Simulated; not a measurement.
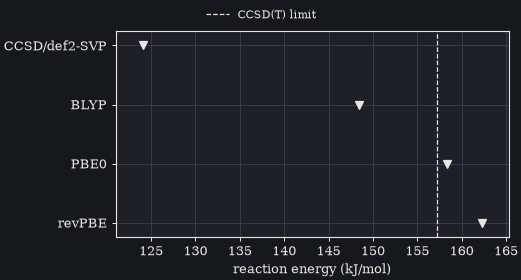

Electronic reaction energy of C₂H₉AlO ([CH3][AlH-]([CH3])[OH2+]) → C₂H₉AlO (C[O+](C)[AlH3-]) (SMILES in brackets) at several levels (functionals in def2-TZVPP unless a basis is named), isolated molecules at PBE0-D4 triple-zeta geometries, minima by their frequencies, no zero-point or thermal terms. The line is frozen-core CCSD(T) at the basis limit (MP2 extrapolated from triple and quadruple zeta, plus CCSD(T) less MP2 in a smaller set). The distance of CCSD/def2-SVP to the limit includes basis error. The limit lies 6.2 kJ/mol from CCSD(T)/def2-TZVPP, so the line itself is uncertain by a part of that.

**Which level comes closest to the line (CCSD(T) limit), and which misses most?**

Closest PBE0 (158.4 kJ/mol), against 157.2 kJ/mol; farthest CCSD/def2-SVP (124.0 kJ/mol).

**Give the values.**

| level | kJ/mol | less CCSD(T) limit |
| --- | --- | --- |
| CCSD/def2-SVP | 124.0 | −33.2 |
| BLYP | 148.5 | −8.7 |
| PBE0 | 158.4 | 1.2 |
| revPBE | 162.2 | 5.0 |
| CCSD(T) limit | 157.2 | 0.0 |
